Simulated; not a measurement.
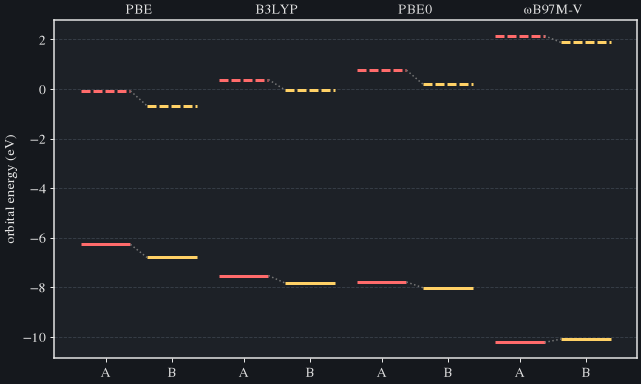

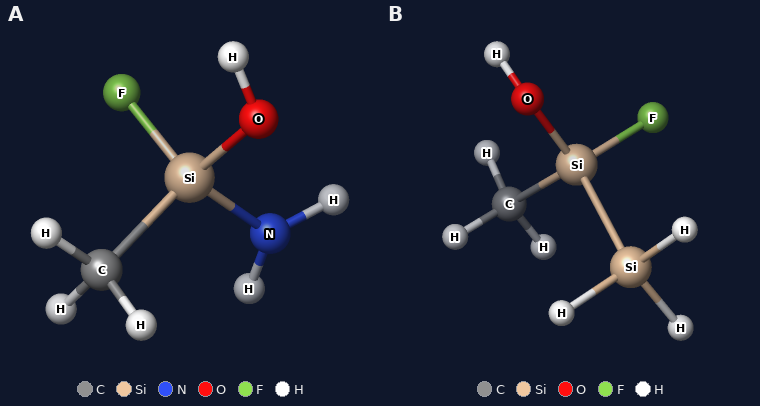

One change: A, CH₆FNOSi (SMILES C[Si@](N)(O)F), becomes B, CH₇FOSi₂ (SMILES C[Si@](O)(F)[SiH3]). NH₂ on Si is replaced by SiH₃. HOMO (solid) and LUMO (dashed) computed in def2-TZVPP at PBE0-D4/def2-TZVP geometries, both minima by their frequencies, gas phase. Empty levels above zero depend strongly on the basis.

What does the change do to HOMO and LUMO?

Answer. PBE: the HOMO falls by 0.53 eV, the LUMO falls by 0.60 eV, and the separation goes from 6.20 to 6.13 eV. B3LYP: the HOMO falls by 0.30 eV, the LUMO falls by 0.42 eV, and the separation goes from 7.92 to 7.80 eV. PBE0: the HOMO falls by 0.23 eV, the LUMO falls by 0.57 eV, and the separation goes from 8.55 to 8.22 eV. ωB97M-V: the HOMO rises by 0.14 eV, the LUMO falls by 0.27 eV, and the separation goes from 12.39 to 11.98 eV.

Do the functionals agree on the effect?

Answer. Not on every direction; the HOMO shift lies between −0.53 and 0.14 eV and the LUMO shift between −0.60 and −0.27 eV, while the separations themselves differ by up to 6.2 eV between functionals.
